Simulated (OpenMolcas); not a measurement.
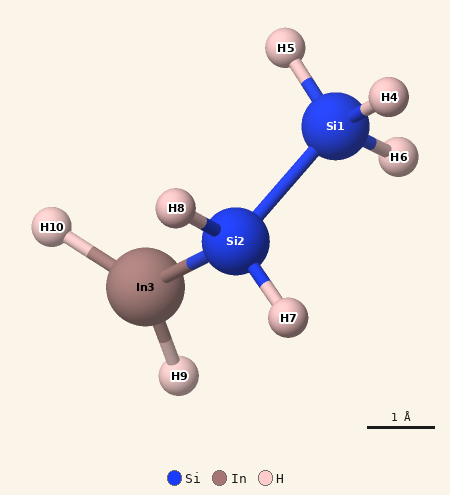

Fig. 1: The input geometry (ball-and-stick view, seen at a tilt; atoms are numbered from 1 in the order of the input). Sticks mark near contacts. Bond lengths as drawn: H–In 1.73 Å, H–Si 1.49 Å, In–Si 2.57 Å and Si–Si 2.34 Å.

## Excited-state calculation of InSi$_{2}$H$_{7}$ (part 1 of 4)

System: InSi$_{2}$H$_{7}$.
Method: CASSCF/ANO-RCC-VDZ, DKH2 (OpenMolcas 26.06).

The run did not end well. The geometry comes from this level: PBE0-D4/def2-TZVP.

Input file
```
* H7InSi2 CASSCF
>>> EXPORT MOLCAS_PRINT=2

&GATEWAY
  BasisSet
  Si.ANO-RCC-MB....
  Si1 -1.450900 0.732300 -0.821600 angstrom
  Si2 0.023100 -0.982700 -0.222400 angstrom
  End of Basis
  BasisSet
  In.ANO-RCC-MB....
  In3 1.884800 -0.062700 1.293100 angstrom
  End of Basis
  BasisSet
  H.ANO-RCC-MB....
  H4 -2.541100 0.248700 -1.711500 angstrom
  H5 -0.707700 1.812100 -1.527500 angstrom
  H6 -2.065700 1.320500 0.400500 angstrom
  H7 -0.761300 -2.056900 0.451800 angstrom
  H8 0.588700 -1.557900 -1.477300 angstrom
  H9 1.761400 -0.160900 3.013900 angstrom
  H10 3.268800 0.707500 0.601100 angstrom
  End of Basis

&SEWARD
  Relativistic = R02E00

&RASSCF
  FileOrb = $CurrDir/step1.LocOrb
  Alter = 2
  1 38 41
  1 43 48
  Spin = 1
  Nactel = 4 0 0
  Inactive = 40
  Ras2 = 4
  CIRoot = 4 4 1
  OrbListing = Nothing
>>> COPY $Project.RunFile RUNFIL1
>>> COPY $Project.RasOrb INPORB

&GATEWAY
  BasisSet
  Si.ANO-RCC-VDZ....
  Si1 -1.450900 0.732300 -0.821600 angstrom
  Si2 0.023100 -0.982700 -0.222400 angstrom
  End of Basis
  BasisSet
  In.ANO-RCC-VDZ....
  In3 1.884800 -0.062700 1.293100 angstrom
  End of Basis
  BasisSet
  H.ANO-RCC-VDZ....
  H4 -2.541100 0.248700 -1.711500 angstrom
  H5 -0.707700 1.812100 -1.527500 angstrom
  H6 -2.065700 1.320500 0.400500 angstrom
  H7 -0.761300 -2.056900 0.451800 angstrom
  H8 0.588700 -1.557900 -1.477300 angstrom
  H9 1.761400 -0.160900 3.013900 angstrom
  H10 3.268800 0.707500 0.601100 angstrom
  End of Basis
  RICD

&SEWARD
  Relativistic = R02E00
>>> COPY $Project.RunFile RUNFIL2

&EXPBAS

&RASSCF
  FileOrb = $Project.ExpOrb
  Spin = 1
  Nactel = 4 0 0
  Inactive = 40
  Ras2 = 4
  CIRoot = 4 4 1
  OrbListing = Few
  OrbAppear = Compact
```

Machine: 1 thread of Intel Xeon @ 2.50GHz (Skylake/Cascade Lake), 176 GiB of memory available, shared host.

Launch command:
```bash
export MOLCAS_MEM=1860
pymolcas step2.input > step2.log
```

Log
```
--- Start Module: gateway ---

                                              &GATEWAY

                       available to each process: 1.9 GB of memory, 1 thread

++    Symmetry information:
      ---------------------

                    Character Table for C1

                             E
                    a        1  x, y, xy, Rz, z, xz, Ry, yz, Rx, I
--

++    Basis set information:
      ----------------------

      Basis set label: SI.ANO-RCC...3S2P.

      Electronic valence basis set:
      ------------------
      Associated Effective Charge  14.000000 au
      Associated Actual Charge     14.000000 au
      Nuclear Model: Point charge

      Shell  nPrim  nBasis  Cartesian Spherical Contaminant
         s      17       3        X
         p      12       2        X

      Basis set label: IN.ANO-RCC...5S4P2D.

      Electronic valence basis set:
      ------------------
      Associated Effective Charge  49.000000 au
      Associated Actual Charge     49.000000 au
      Nuclear Model: Point charge

      Shell  nPrim  nBasis  Cartesian Spherical Contaminant
         s      22       5        X
         p      19       4        X
         d      13       2                 X

      Basis set label: H.ANO-RCC...1S.

      Electronic valence basis set:
      ------------------
      Associated Effective Charge   1.000000 au
      Associated Actual Charge      1.000000 au
      Nuclear Model: Point charge

      Shell  nPrim  nBasis  Cartesian Spherical Contaminant
         s       8       1        X
--

++    Molecular structure info:
      -------------------------

                    ************************************************
                    **** Cartesian Coordinates / bohr, angstrom ****
                    ************************************************

     Center  Label                x              y              z                     x              y              z
        1      SI1             -2.741804       1.383846      -1.552599             -1.450900       0.732300      -0.821600
        2      SI2              0.043653      -1.857034      -0.420275              0.023100      -0.982700      -0.222400
        3      IN3              3.561756      -0.118486       2.443605              1.884800      -0.062700       1.293100
        4      H4              -4.801983       0.469975      -3.234266             -2.541100       0.248700      -1.711500
        5      H5              -1.337359       3.424373      -2.886557             -0.707700       1.812100      -1.527500
        6      H6              -3.903607       2.495383       0.756835             -2.065700       1.320500       0.400500
        7      H7              -1.438648      -3.886978       0.853778             -0.761300      -2.056900       0.451800
        8      H8               1.112482      -2.944004      -2.791692              0.588700      -1.557900      -1.477300
        9      H9               3.328564      -0.304057       5.695446              1.761400      -0.160900       3.013900
       10      H10              6.177137       1.336981       1.135914              3.268800       0.707500       0.601100

                    ***************************************
                    *    InterNuclear Distances / bohr    *
                    ***************************************

               1 SI1           2 SI2           3 IN3           4 H4            5 H5            6 H6
    1 SI1      0.000000
    2 SI2      4.420886        0.000000
    3 IN3      7.613246        4.858128        0.000000
    4 H4       2.812029        6.067430       10.126037        0.000000
    5 H5       2.813477        5.990242        8.060012        4.566507        0.000000
    6 H6       2.814034        5.992494        8.087592        4.564893        4.552247        0.000000
    7 H7       5.938893        2.817996        6.460118        6.856177        8.213173        6.842511
    8 H8       5.926311        2.819135        6.433571        6.843392        6.823998        8.206104
    9 H9       9.603777        7.113678        3.265468       12.101432       10.455754        9.194076
   10 H10      9.315460        7.088236        3.266291       11.848681        8.775256       10.154162

               7 H7            8 H8            9 H9           10 H10
    7 H7       0.000000
    8 H8       4.548288        0.000000
    9 H9       7.681496        9.160341        0.000000
   10 H10      9.239563        7.707377        5.621094        0.000000

                    *******************************************
                    *    InterNuclear Distances / angstrom    *
                    *******************************************

               1 SI1           2 SI2           3 IN3           4 H4            5 H5            6 H6
    1 SI1      0.000000
    2 SI2      2.339432        0.000000
    3 IN3      4.028756        2.570811        0.000000
    4 H4       1.488061        3.210745        5.358468        0.000000
    5 H5       1.488828        3.169899        4.265175        2.416491        0.000000
    6 H6       1.489123        3.171091        4.279770        2.415637        2.408946        0.000000
    7 H7       3.142727        1.491219        3.418547        3.628133        4.346224        3.620901
    8 H8       3.136069        1.491822        3.404499        3.621367        3.611104        4.342483
    9 H9       5.082100        3.764396        1.728011        6.403802        5.532947        4.865295
   10 H10      4.929529        3.750933        1.728447        6.270052        4.643666        5.373351

               7 H7            8 H8            9 H9           10 H10
    7 H7       0.000000
    8 H8       2.406850        0.000000
    9 H9       4.064872        4.847444        0.000000
   10 H10      4.889366        4.078568        2.974555        0.000000

                    **************************************
                    *    Valence Bond Angles / degree    *
                    **************************************
                          Atom centers                 Phi
                      4 H4       1 SI1      5 H5       108.53
                      4 H4       1 SI1      6 H6       108.46
                      5 H5       1 SI1      6 H6       107.98
                      7 H7       2 SI2      8 H8       107.58
--

            Nuclear Potential Energy            384.24647007 au

--- Stop Module: gateway /rc=_RC_ALL_IS_WELL_ ---

--- Start Module: seward ---

                                              &SEWARD

                       available to each process: 1.9 GB of memory, 1 thread

               SEWARD will generate:
                  Multipole Moment integrals up to order  2
                  Kinetic Energy integrals
                  Nuclear Attraction integrals (point charge)
                  One-Electron Hamiltonian integrals
                  Velocity integrals
                  Relativistic Douglas-Kroll-Hess integrals:
                    - Parametrization         : EXP
                    - DKH order of Hamiltonian: 2
                    - DKH order of Properties : 0
                         - multipole moment operators
                         - electric potential operators
                         - contact operators
                  Orbital angular momentum around (  1.8712  -0.1476   1.2653 )
                  Velocity quadrupole around (  1.8712  -0.1476   1.2653 )
                  Atomic mean-field integrals
                  Two-Electron Repulsion integrals

                   Integrals are discarded if absolute value <: 1.00E-14
                   Integral cutoff threshold is set to       <: 1.00E-16

            Nuclear Potential Energy            384.24647007 au

      Basis set specifications :
      Symmetry species         a
      Basis functions           52

--- Stop Module: seward /rc=_RC_ALL_IS_WELL_ ---
--- Module seward spent 10 seconds ---

--- Start Module: rasscf ---

                                              &RASSCF

                       available to each process: 1.9 GB of memory, 1 thread

      Header of the ONEINT file:
      --------------------------

      OrdInt status: non-squared

      Cartesian coordinates in angstrom:
      -----------------------------------------------------
      No.  Label        X            Y            Z
      -----------------------------------------------------
       1   SI1       -1.45090000   0.73230000  -0.82160000
       2   SI2        0.02310000  -0.98270000  -0.22240000
       3   IN3        1.88480000  -0.06270000   1.29310000
       4   H4        -2.54110000   0.24870000  -1.71150000
       5   H5        -0.70770000   1.81210000  -1.52750000
       6   H6        -2.06570000   1.32050000   0.40050000
       7   H7        -0.76130000  -2.05690000   0.45180000
       8   H8         0.58870000  -1.55790000  -1.47730000
       9   H9         1.76140000  -0.16090000   3.01390000
      10   H10        3.26880000   0.70750000   0.60110000
      -----------------------------------------------------
      Nuclear repulsion energy =  384.24647007

++    Wave function specifications:
      -----------------------------

      Number of closed shell electrons          80
      Number of electrons in active shells       4
      Max number of holes in RAS1 space          0
      Max nr of electrons in RAS3 space          0
      Number of inactive orbitals               40
      Number of active orbitals                  4
      Number of secondary orbitals               8
      Spin quantum number                      0.0
      State symmetry                             1
--

++    Orbital specifications:
      -----------------------

      Symmetry species                           1
                                                 a
      Frozen orbitals                            0
      Inactive orbitals                         40
      Active orbitals                            4
      RAS1 orbitals                              0
      RAS2 orbitals                              4
      RAS3 orbitals                              0
      Secondary orbitals                         8
      Deleted orbitals                           0
      Number of basis functions                 52
--

++    CI expansion specifications:
      ----------------------------

      Number of CSFs                            20
      Number of spin combinations               21
      Number of determinants                    36
      Number of root(s) required                 4
      Root chosen for geometry opt.              4
      CI roots used                              1     2     3     4
      weights                                0.250 0.250 0.250 0.250
      highest root included in the CI            4
      max. size of the explicit Hamiltonian     20
--

++    Optimization specifications:
      ----------------------------

      RASSCF algorithm: Conventional
      Maximum number of macro iterations       200
      Maximum number of SX iterations          100
      Threshold for RASSCF energy            1.000E-08
      Threshold for max MO rotation          1.000E-01
      Threshold for max BLB element          1.000E-04
      Level shift parameter                  5.000E-01
      Make Quasi-Newton update
--

      The MO-coefficients are taken from the file:
      step1.LocOrb
      Title:Localised orbitals

      Total molecular charge    0.00

      Molecular orbitals exchanged:
        In symmetry  1 :  38  41
        In symmetry  1 :  43  48

      ************************************************************************************************************************
      *                                            Wave function control section                                             *
      ************************************************************************************************************************

                                         RASSCF iterations: Energy and convergence statistics
                                         ----------------------------------------------------

          iter iter root      energy       change     param      element    value   shift minimum  type update hh:mm:ss
 Nr of preliminary CI iterations:   1
      Total energies have been shifted. Add                -6000.00 au
        1   1   91    0  -459.61395119    0.00E+00  -9.60E-02   40  42 1 -3.77E-02*  0.46   0.00    SX    NO    0:00:00
        2   1  101    0  -459.66220889   -4.83E-02*  8.56E-02   40  42 1 -3.17E-02*  0.44   0.00    SX    NO    0:00:00
        3   1   22    0  -459.68929830   -2.71E-02*  1.15E-01*  40  42 1 -2.37E-02*  0.43   0.00    SX    NO    0:00:00
        4   1   22    0  -459.70828388   -1.90E-02*  1.47E-01*  43  48 1 -2.40E-02*  0.41   0.00    SX    NO    0:00:00
        5   1  101    0  -459.72575930   -1.75E-02*  3.72E-01*  43  48 1 -3.00E-02*  0.37   2.50    QN   YES    0:00:00
        6   1   61    0  -459.77119986   -4.54E-02*  2.28E-01*  43  48 1 -5.65E-02*  0.26   2.50    LS   YES    0:00:00
        7   1   70    0  -459.79784473   -2.66E-02*  1.63E-01*  43  48 1 -5.07E-02*  0.29   1.74    QN   YES    0:00:00
        8   1   13    0  -459.80795288   -1.01E-02* -7.54E-02   43  48 1 -3.10E-02*  0.31   1.26    QN   YES    0:00:00
        9   1   18    0  -459.81108053   -3.13E-03*  1.72E-01*  43  48 1 -2.75E-02*  0.31   2.50    QN   YES    0:00:00
       10   1   57    0  -459.81616956   -5.09E-03*  2.11E-01*  43  48 1 -2.58E-02*  0.31   2.17    QN   YES    0:00:00
       11   1   59    0  -459.82039217   -4.22E-03*  1.91E-01*  43  48 1 -2.50E-02*  0.30   1.69    QN   YES    0:00:00
       12   1   33    0  -459.82314157   -2.75E-03* -1.23E-01*  43  48 1 -2.62E-02*  0.30   1.45    QN   YES    0:00:00
       13   1   37    0  -459.82520878   -2.07E-03* -8.74E-02   43  48 1 -3.00E-02*  0.29   1.88    QN   YES    0:00:00
       14   1  101    0  -459.82714594   -1.94E-03* -7.42E-02   43  48 1 -3.46E-02*  0.29   1.57    SX   YES    0:00:00
       15   1   61    0  -459.83998543   -1.28E-02* -7.93E-02   43  48 1 -2.44E-02*  0.29   2.50    LS   YES    0:00:00
       16   1   19    0  -459.84874095   -8.76E-03* -6.53E-02   43  48 1 -1.25E-02*  0.29   2.08    LS   YES    0:00:00
       17   1   13    0  -459.85186023   -3.12E-03*  3.33E-02   42  48 1 -6.30E-03*  0.29   1.32    QN   YES    0:00:00
       18   1   12    0  -459.85312030   -1.26E-03* -2.57E-02   42  48 1 -4.51E-03*  0.29   1.55    QN   YES    0:00:00
       19   1   12    0  -459.85366517   -5.45E-04* -1.27E-02   43  45 1  1.55E-03*  0.29   1.44    QN   YES    0:00:00
       20   1   11    0  -459.85381070   -1.46E-04*  1.22E-02   42  48 1  1.06E-03*  0.29   1.40    QN   YES    0:00:00
       21   1   11    0  -459.85385658   -4.59E-05* -1.22E-02   42  48 1  9.57E-04*  0.29   1.61    QN   YES    0:00:00
       22   1   11    0  -459.85388214   -2.56E-05* -1.34E-02   44  45 1  5.51E-04*  0.29   1.61    QN   YES    0:00:00
       23   1   11    0  -459.85389741   -1.53E-05* -1.07E-02   41  45 1 -3.21E-04*  0.29   1.63    QN   YES    0:00:00
       24   1   11    0  -459.85390634   -8.93E-06* -6.11E-03   42  48 1 -4.05E-04*  0.29   1.50    QN   YES    0:00:00
       25   1   10    0  -459.85390990   -3.56E-06* -2.04E-03   42  48 1 -2.38E-04*  0.29   1.38    QN   YES    0:00:00
       26   1   10    0  -459.85391096   -1.06E-06*  1.49E-03   38  41 1  7.66E-05   0.29   1.41    QN   YES    0:00:00
       27   1   10    0  -459.85391140   -4.42E-07*  2.18E-03   42  48 1  6.89E-05   0.29   1.79    QN   YES    0:00:00
       28   1   10    0  -459.85391183   -4.34E-07*  3.62E-03   42  48 1  1.07E-04*  0.29   2.01    QN   YES    0:00:00
       29   1   10    0  -459.85391242   -5.85E-07*  6.11E-03   40  44 1 -9.10E-05   0.29   2.12    QN   YES    0:00:00
       30   1   10    0  -459.85391329   -8.73E-07* -9.57E-03   41  45 1 -1.01E-04*  0.29   2.20    QN   YES    0:00:00
       31   1   10    0  -459.85391455   -1.26E-06* -1.22E-02   41  45 1 -1.17E-04*  0.29   2.32    LS   YES    0:00:00
       32   1   10    0  -459.85391511   -5.58E-07* -3.95E-03   42  48 1 -2.08E-04*  0.29   1.03    QN   YES    0:00:00
       33   1   10    0  -459.85391619   -1.08E-06* -5.83E-03   42  48 1 -1.74E-04*  0.29   2.50    LS   YES    0:00:00
       34   1    9    0  -459.85391725   -1.06E-06* -7.23E-03   42  48 1 -1.24E-04*  0.29   2.27    LS   YES    0:00:00
       35   1    9    0  -459.85391772   -4.77E-07* -6.38E-03   42  45 1  1.25E-04*  0.29   1.03    QN   YES    0:00:00
       36   1    9    0  -459.85391814   -4.18E-07* -9.31E-03   42  45 1  9.25E-05   0.29   2.50    LS   YES    0:00:00
       37   1    9    0  -459.85391859   -4.52E-07* -4.86E-02   38  42 1 -6.43E-05   0.29   2.50    QN   YES    0:00:00
       38   1   10    0  -459.85392410   -5.51E-06* -6.01E-02   34  49 1 -1.73E-04*  0.29   2.50    LS   YES    0:00:00
       39   1   11    0  -459.85396159   -3.75E-05* -7.13E-02   42  45 1 -4.81E-04*  0.29   2.50    LS   YES    0:00:00
       40   1   12    0  -459.85410479   -1.43E-04* -8.48E-02   42  45 1 -1.02E-03*  0.29   2.50    QN   YES    0:00:00
       41   1   10    0  -459.85394933    1.55E-04* -7.06E-02   34  45 1 -3.48E-04*  0.29  -0.50    LS   YES    0:00:00
       42   1   12    0  -459.85406499   -1.16E-04* -8.08E-02   42  45 1 -8.89E-04*  0.29   2.50    LS   YES    0:00:00
       43   1   12    0  -459.85439067   -3.26E-04* -1.04E-01*  42  45 1 -1.74E-03*  0.29   2.50    QN   YES    0:00:00
       44   1   11    0  -459.85401501    3.76E-04* -8.27E-02   42  45 1 -6.27E-04*  0.29  -0.50    LS   YES    0:00:00
       45   1   12    0  -459.85428088   -2.66E-04* -9.09E-02   42  45 1 -1.48E-03*  0.29   2.50    LS   YES    0:00:00
       46   1   12    0  -459.85489253   -6.12E-04* -1.24E-01*  42  45 1 -2.72E-03*  0.29   2.50    QN   YES    0:00:00
       47   1   12    0  -459.85414738    7.45E-04* -9.43E-02   42  45 1 -1.08E-03*  0.29  -0.50    LS   YES    0:00:00
```

The OpenMolcas run behind this (10 atoms in its input) lasted 32 s of wall time on one thread of Intel Xeon Platinum 8259CL (Skylake/Cascade Lake). The machine was shared with other jobs.
